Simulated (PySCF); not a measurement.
H$_{8}$N$_{2}$OPSi$_{2}$ (doublet)

```xyz
14

P     0.0122    0.1747   -0.8203
O    -1.3420    0.7149   -0.6736
N     0.0985   -1.4340   -0.2986
Si   -1.3058   -2.4651   -0.3780
N     1.1027    0.9414    0.2241
Si    0.8331    2.5887    0.7291
H     1.0159   -1.8348   -0.3996
H    -0.7344   -3.7672   -0.0240
H    -2.2536   -1.9694    0.6105
H    -1.8745   -2.4885   -1.7265
H     2.0438    0.5960    0.1374
H     0.6620    3.4775   -0.4215
H     2.0782    2.8844    1.4432
H    -0.3360    2.5814    1.5977
```

Geometry: GFN2-xTB.

All numbers below come from UKS B3LYP, pcH-1 on H N O P Si, non-relativistic, mean-field spin-orbit, GIAO in PySCF 2.14.0, density-fitted response routines.

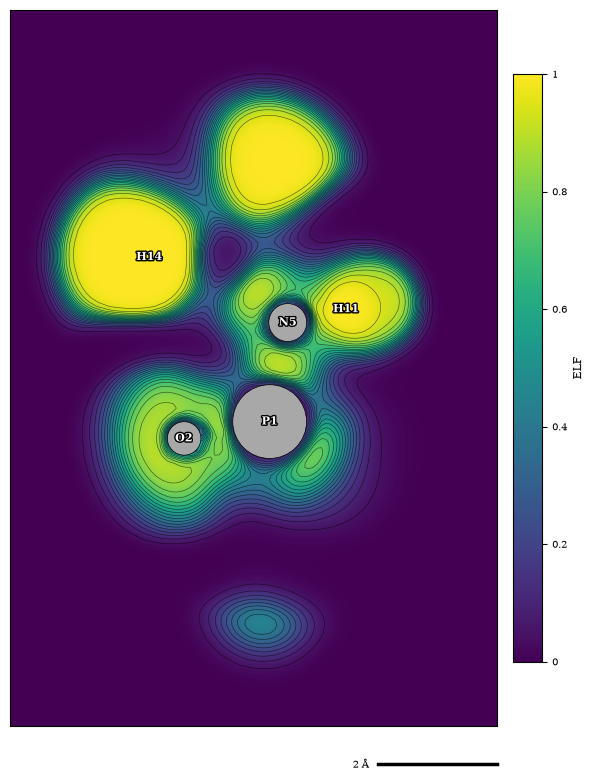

Figure 1. ELF on the plane of atoms P1, N5 and H11. Grey discs cover the atomic cores.

Interpret the plot.

The section cuts through P, O, N and H sites. P–O (1.47 Å): the ELF peaks at about 0.85 between the atoms; a polar covalent bond. P–N (1.69 Å): the ELF peaks at about 0.90 between the atoms, as expected for a polar covalent bond. N–H (1.01 Å): the ELF climbs to about 1 towards the hydrogen, as it does in any bond to H; an ordinary covalent bond to hydrogen. The ELF also peaks beside O2, away from the bonds: non-bonding electrons, paired or unpaired.

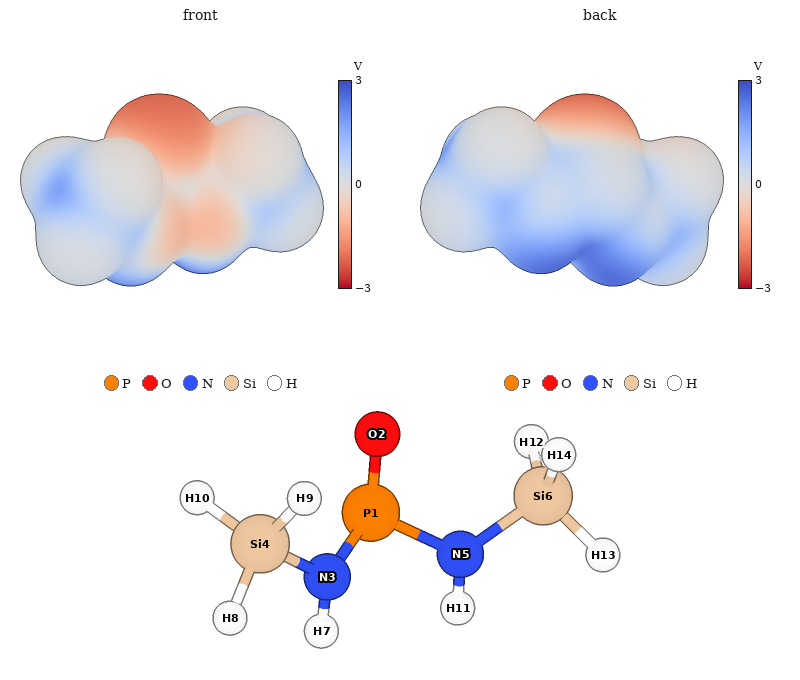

Figure 2. The molecular electrostatic potential painted on the density surface at 0.002 e/bohr³, seen from the front and from behind; the colour scale runs from red (negative) to blue (positive). The bare structure is drawn below in the same view.

Where is the surface potential most negative and most positive?

The most negative region (about −2.1 V, or −48 kcal/mol for a unit charge) lies over O2, the most positive (about +2.4 V, or +55 kcal/mol for a unit charge) over P1, H7 and H11. O2 is a likely acceptor of a hydrogen bond.

Run time: the PySCF run behind this (14 atoms in its input) needed 74 s on one thread of Arm Neoverse V1, with a peak memory of 1 GiB. The host was shared, so the time is rough.
